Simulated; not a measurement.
# How the atoms sit in InBi

InBi in the hexagonal space group P6₃/mmc, a = 5.138 Å and c = 6.135 Å. Cell and atoms were relaxed with LDA.

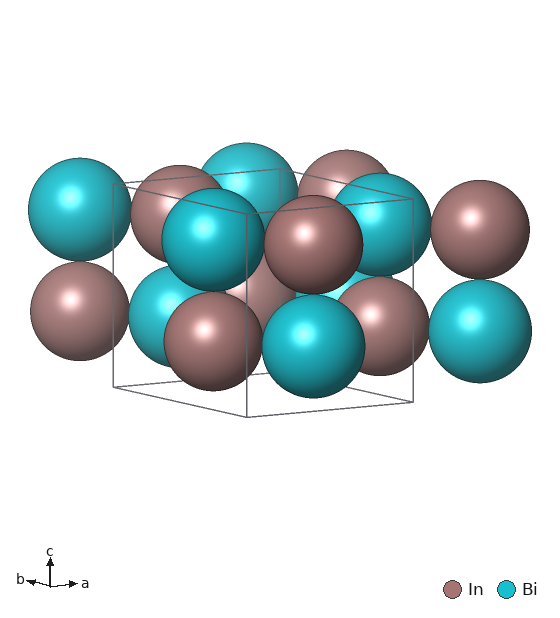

Balls are drawn so that nearest neighbours touch.

Around each In lie five Bi, at the corners of a trigonal bipyramid, 2.97–3.07 Å away. Around each Bi lie five In, at the corners of a trigonal bipyramid, 2.97–3.07 Å away.

With 2 formula units in a cell of 140.2 Å³ the density is 7.67 g/cm³. The structure was constructed for the calculation and doesn't come from an experiment.

Cost of the run (cell relaxation, LDA, InBi, 4 atoms, k-mesh 9×9×6, cutoff 420 eV): 26 s of wall time on 4 threads of Arm Neoverse V2, shared host.
